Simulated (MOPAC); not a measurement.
Energy and gradient calculation of C$_{3}$H$_{4}$Si

- system: C$_{3}$H$_{4}$Si, multiplicity 3
- method: MNDO, unrestricted (MOPAC 23.2.5)

The geometry comes from this level: GFN2-xTB.

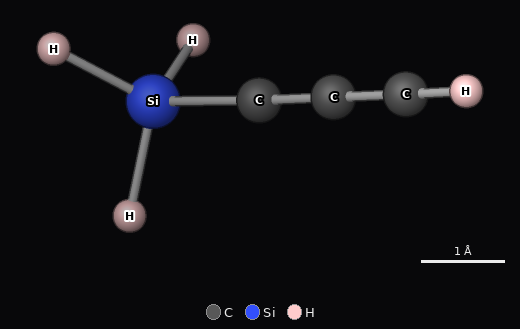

*The input geometry (ball-and-stick view, seen at a tilt).*

Input (calc.mop)
```
MNDO UHF 1SCF GRADIENTS BONDS TRIPLET DISP THREADS=1 AUX(PRECISION=6)
C3H4Si

C 0.078900 1 1.471740 1 -2.256450 1
C 0.053420 1 0.786770 1 -1.211590 1
C 0.029210 1 0.083770 1 -0.139270 1
Si -0.048200 1 -0.904090 1 1.385920 1
H 0.091880 1 2.048240 1 -3.131740 1
H -0.774230 1 -0.142390 1 2.409550 1
H 1.319300 1 -1.182190 1 1.840970 1
H -0.750280 1 -2.161860 1 1.102620 1
```

Hardware: 1 thread of Arm Neoverse N1, 90 GiB of memory available, shared host.

Launch command:
```bash
mopac calc.mop
```

The program's output
```
MOPAC v23.2.5
MNDO CALCULATION RESULTS

 *  MNDO       - The MNDO Hamiltonian to be used
 *  TRIPLET    - SPIN STATE DEFINED AS A TRIPLET
 *  UHF        - UNRESTRICTED HARTREE-FOCK CALCULATION
 *  1SCF       - DO 1 SCF AND THEN STOP
 *  THREADS=1  - MULTI-THREADING NOT USED
 *  AUX        - OUTPUT AUXILIARY INFORMATION
 *  GRADIENTS  - ALL GRADIENTS TO BE PRINTED
 *  DISP       - PRINT DISPERSION AND HYDROGEN BOND ENERGIES
 *  BONDS      - FINAL BOND-ORDER MATRIX TO BE PRINTED
MNDO UHF 1SCF GRADIENTS BONDS TRIPLET DISP THREADS=1 AUX(PRECISION=6)
 C3H4Si

   ATOM   CHEMICAL          X               Y               Z
  NUMBER   SYMBOL      (ANGSTROMS)     (ANGSTROMS)     (ANGSTROMS)

     1       C          0.07890000  *   1.47174000  *  -2.25645000  *
     2       C          0.05342000  *   0.78677000  *  -1.21159000  *
     3       C          0.02921000  *   0.08377000  *  -0.13927000  *
     4      Si         -0.04820000  *  -0.90409000  *   1.38592000  *
     5       H          0.09188000  *   2.04824000  *  -3.13174000  *
     6       H         -0.77423000  *  -0.14239000  *   2.40955000  *
     7       H          1.31930000  *  -1.18219000  *   1.84097000  *
     8       H         -0.75028000  *  -2.16186000  *   1.10262000  *

          CARTESIAN COORDINATES

    NO.       ATOM           X           Y           Z

     1         C          0.0789      1.4717     -2.2565
     2         C          0.0534      0.7868     -1.2116
     3         C          0.0292      0.0838     -0.1393
     4        Si         -0.0482     -0.9041      1.3859
     5         H          0.0919      2.0482     -3.1317
     6         H         -0.7742     -0.1424      2.4095
     7         H          1.3193     -1.1822      1.8410
     8         H         -0.7503     -2.1619      1.1026

           Empirical Formula: C3 H4 Si  =     8 atoms

      MOLECULAR POINT GROUP   :   C3v

 TRIPLET STATE CALCULATION

          UHF CALCULATION, NO. OF ALPHA ELECTRONS =   11
                           NO. OF BETA  ELECTRONS =    9

 -------------------------------------------------------------------------------
 MNDO UHF 1SCF GRADIENTS BONDS TRIPLET DISP THREADS=1 AUX(PRECISION=6)
 C3H4Si

     1SCF WAS SPECIFIED, SO BFGS WAS NOT USED
     SCF FIELD WAS ACHIEVED

                              MNDO CALCULATION

          FINAL HEAT OF FORMATION =         85.44157 KCAL/MOL =     357.48751 KJ/MOL

          TOTAL ENERGY            =     -12089.03984 KCAL/MOL = ELECTRONIC ENERGY + CORE-CORE REPULSION
          ENERGY OF ATOMS         =      12174.48141 KCAL/MOL
                              SUM =         85.44157 KCAL/MOL
          DISPERSION ENERGY       =          0.00000 KCAL/MOL
                              SUM =         85.44157 KCAL/MOL = FINAL HEAT OF FORMATION

          TOTAL ENERGY            =       -524.23038 EV
          ELECTRONIC ENERGY       =      -1462.95901 EV
          CORE-CORE REPULSION     =        938.72863 EV
          COSMO AREA              =        125.52 SQUARE ANGSTROMS
          COSMO VOLUME            =        111.18 CUBIC ANGSTROMS

          GRADIENT NORM           =        106.49442          =       37.65146 PER ATOM
          IONIZATION POTENTIAL    =          9.315952 EV
          ALPHA SOMO LUMO (EV)    =         -9.316  2.032
          BETA  SOMO LUMO (EV)    =        -11.359  0.426
          NO. OF ALPHA ELECTRONS  =         11
          NO. OF BETA  ELECTRONS  =          9
          MOLECULAR WEIGHT        =         68.1501         POINT GROUP:  C3v

          MOLECULAR DIMENSIONS (Angstroms)

            Atom       Atom       Distance
            H     7    H     5     6.05558
            H     8    H     6     2.40558
            H     6    H     5     2.02071

          SCF CALCULATIONS        =          1

          WALL-CLOCK TIME         =      0.016 SECONDS
          COMPUTATION TIME        =      0.013 SECONDS

          LARGEST ATOMIC GRADIENTS

          Atom     Label                     Cartesian Gradients           Cartesian Coordinates       |Gradient|
                                           X          Y          Z        X          Y          Z

             3       C                   3.898     39.281    -60.876    0.02921    0.08377   -0.13927     72.554
             8       H                 -18.395    -32.332     -8.632   -0.75028   -2.16186    1.10262     38.187
             6       H                 -19.007     20.772     25.768   -0.77423   -0.14239    2.40955     38.167
             7       H                  35.991     -6.479     10.678    1.31930   -1.18219    1.84097     38.096
             1       C                  -0.260    -15.560     23.433    0.07890    1.47174   -2.25645     28.130
             4      Si                  -1.682    -13.924     21.799   -0.04820   -0.90409    1.38592     25.921
             2       C                  -0.295      8.708    -13.060    0.05342    0.78677   -1.21159     15.699
             5       H                  -0.250     -0.467      0.890    0.09188    2.04824   -3.13174      1.035

       FINAL  POINT  AND  DERIVATIVES

   PARAMETER     ATOM    TYPE            VALUE        GRADIENT
      1          1  C    CARTESIAN X     0.078900     -0.260426  KCAL/ANGSTROM
      2          1  C    CARTESIAN Y     1.471740    -15.559829  KCAL/ANGSTROM
      3          1  C    CARTESIAN Z    -2.256450     23.432755  KCAL/ANGSTROM
      4          2  C    CARTESIAN X     0.053420     -0.295102  KCAL/ANGSTROM
      5          2  C    CARTESIAN Y     0.786770      8.707910  KCAL/ANGSTROM
      6          2  C    CARTESIAN Z    -1.211590    -13.059811  KCAL/ANGSTROM
      7          3  C    CARTESIAN X     0.029210      3.898466  KCAL/ANGSTROM
      8          3  C    CARTESIAN Y     0.083770     39.280819  KCAL/ANGSTROM
      9          3  C    CARTESIAN Z    -0.139270    -60.875755  KCAL/ANGSTROM
     10          4 Si    CARTESIAN X    -0.048200     -1.681837  KCAL/ANGSTROM
     11          4 Si    CARTESIAN Y    -0.904090    -13.923696  KCAL/ANGSTROM
     12          4 Si    CARTESIAN Z     1.385920     21.799194  KCAL/ANGSTROM
     13          5  H    CARTESIAN X     0.091880     -0.249945  KCAL/ANGSTROM
     14          5  H    CARTESIAN Y     2.048240     -0.466607  KCAL/ANGSTROM
     15          5  H    CARTESIAN Z    -3.131740      0.889534  KCAL/ANGSTROM
     16          6  H    CARTESIAN X    -0.774230    -19.007197  KCAL/ANGSTROM
     17          6  H    CARTESIAN Y    -0.142390     20.771742  KCAL/ANGSTROM
     18          6  H    CARTESIAN Z     2.409550     25.768424  KCAL/ANGSTROM
     19          7  H    CARTESIAN X     1.319300     35.990840  KCAL/ANGSTROM
     20          7  H    CARTESIAN Y    -1.182190     -6.478584  KCAL/ANGSTROM
     21          7  H    CARTESIAN Z     1.840970     10.677826  KCAL/ANGSTROM
     22          8  H    CARTESIAN X    -0.750280    -18.394799  KCAL/ANGSTROM
     23          8  H    CARTESIAN Y    -2.161860    -32.331755  KCAL/ANGSTROM
     24          8  H    CARTESIAN Z     1.102620     -8.632167  KCAL/ANGSTROM

   ATOM   CHEMICAL          X               Y               Z
  NUMBER   SYMBOL      (ANGSTROMS)     (ANGSTROMS)     (ANGSTROMS)

     1       C          0.07890000  *   1.47174000  *  -2.25645000  *
     2       C          0.05342000  *   0.78677000  *  -1.21159000  *
     3       C          0.02921000  *   0.08377000  *  -0.13927000  *
     4      Si         -0.04820000  *  -0.90409000  *   1.38592000  *
     5       H          0.09188000  *   2.04824000  *  -3.13174000  *
     6       H         -0.77423000  *  -0.14239000  *   2.40955000  *
     7       H          1.31930000  *  -1.18219000  *   1.84097000  *
     8       H         -0.75028000  *  -2.16186000  *   1.10262000  *

                             CARTESIAN COORDINATES

   1    C        0.078900000     1.471740000    -2.256450000
   2    C        0.053420000     0.786770000    -1.211590000
   3    C        0.029210000     0.083770000    -0.139270000
   4   Si       -0.048200000    -0.904090000     1.385920000
   5    H        0.091880000     2.048240000    -3.131740000
   6    H       -0.774230000    -0.142390000     2.409550000
   7    H        1.319300000    -1.182190000     1.840970000
   8    H       -0.750280000    -2.161860000     1.102620000

           Empirical Formula: C3 H4 Si  =     8 atoms

      MOLECULAR POINT GROUP   :   C3v

          ALPHA EIGENVALUES
 -37.10204 -29.24730 -20.78442 -17.58980 -13.88744 -12.69794 -12.69787 -11.66562
 -11.66468  -9.31614  -9.31595   2.03168   2.03221   2.38177   2.53893   2.54005
   2.85904   4.14242   6.69153   7.12039

           BETA EIGENVALUES
 -36.49753 -27.04138 -20.55320 -17.15177 -13.05147 -11.91775 -11.91769 -11.35898
 -11.35871   0.42553   0.42565   2.28638   2.28749   2.50217   3.38335   3.38424
   3.51924   4.97700   6.86271   7.67618

              NET ATOMIC CHARGES AND DIPOLE CONTRIBUTIONS

  ATOM NO.   TYPE          CHARGE      No. of ELECS.   s-Pop       p-Pop
    1          C          -0.126204        4.1262     1.24699     2.87921
    2          C          -0.057778        4.0578     1.15803     2.89974
    3          C          -0.450379        4.4504     1.37886     3.07152
    4         Si           1.567188        2.4328     1.02344     1.40937
    5          H           0.163106        0.8369     0.83689
    6          H          -0.365362        1.3654     1.36536
    7          H          -0.365252        1.3653     1.36525
    8          H          -0.365319        1.3653     1.36532
 DIPOLE           X         Y         Z       TOTAL
 POINT-CHG.    -0.056    -0.375     0.591     0.703
 HYBRID         0.034     0.585    -0.897     1.071
 SUM           -0.022     0.209    -0.306     0.371

          ATOMIC ORBITAL ELECTRON POPULATIONS

     Atom    s        px        py        pz
    1  C   1.24699   0.98546   0.96226   0.93149
    2  C   1.15803   1.00338   0.97019   0.92618
    3  C   1.37886   1.00806   1.02190   1.04155
    4 Si   1.02344   0.48126   0.47103   0.45708
    5  H   0.83689
    6  H   1.36536
    7  H   1.36525
    8  H   1.36532

                    (SZ)    =    1.000000
                    (S**2)  =    2.334059

          ATOMIC ORBITAL SPIN POPULATIONS

    Atom   Total    s     px     py     pz
         Atomic
    1  C  1.4433  0.077  0.653  0.474  0.238
    2  C -0.9188 -0.063 -0.392 -0.296 -0.168
    3  C  1.6150  0.085  0.729  0.533  0.267
    4 Si -0.0943 -0.012 -0.007 -0.025 -0.050
    5  H -0.0706 -0.071
    6  H  0.0087  0.009
    7  H  0.0083  0.008
    8  H  0.0086  0.009

          BONDING CONTRIBUTION OF EACH ALPHA M.O.

  0.8293  0.7918  0.8651  0.9941  0.8641  0.6635  0.6635  0.8061  0.8064  0.3215
  0.3214 -0.8302 -0.8307 -0.7155 -0.7970 -0.7971 -1.0773 -0.9685 -1.0091 -0.9013

          BONDING CONTRIBUTION OF EACH BETA  M.O.

  0.8573  0.8827  0.8759  1.0212  0.9244  0.9075  0.9075  0.8839  0.8838 -0.3404
 -0.3404 -0.6795 -0.6798 -0.9558 -0.6241 -0.6220 -0.9797 -1.0194 -0.9711 -0.9319

            (VALENCIES)   BOND ORDERS

     1  C     (3.915)     2  C 2.052     5  H 1.004     3  C 0.015

     2  C     (3.963)     1  C 2.052     3  C 1.805     5  H 0.028     4 Si 0.015

     3  C     (3.741)     2  C 1.805     4 Si 0.778     1  C 0.015     7  H 0.015     8  H 0.015     6  H 0.015

     4 Si     (3.148)     7  H 0.854     6  H 0.854     8  H 0.854     3  C 0.778     2  C 0.015

     5  H     (0.973)     1  C 1.004     2  C 0.028

     6  H     (0.867)     4 Si 0.854     8  H 0.026     7  H 0.026     3  C 0.015

     7  H     (0.867)     4 Si 0.854     6  H 0.026     8  H 0.026     3  C 0.015

     8  H     (0.867)     4 Si 0.854     6  H 0.026     7  H 0.026     3  C 0.015

 *                    *
 * JOB ENDED NORMALLY *
 *                    *

 TOTAL JOB TIME:             0.02 SECONDS

 == MOPAC DONE ==
```

Results in brief

- outcome: converged
- total energy: −19.265111 hartree
- dispersion energy: 0.000000 hartree
- heat of formation: 85.44 kcal/mol
- basis functions: 20
- largest force: 3.146 eV/Å
- ⟨S²⟩: 2.334
- dipole moment: 0.37 D
- peak memory: 0.072 GiB

Notes

The record of the run, not the program, notes: spin contamination. ⟨S²⟩ is 2.33 against 2.00 for a pure state: the solution is spin-contaminated. MOPAC's energies along a path are heats of formation.
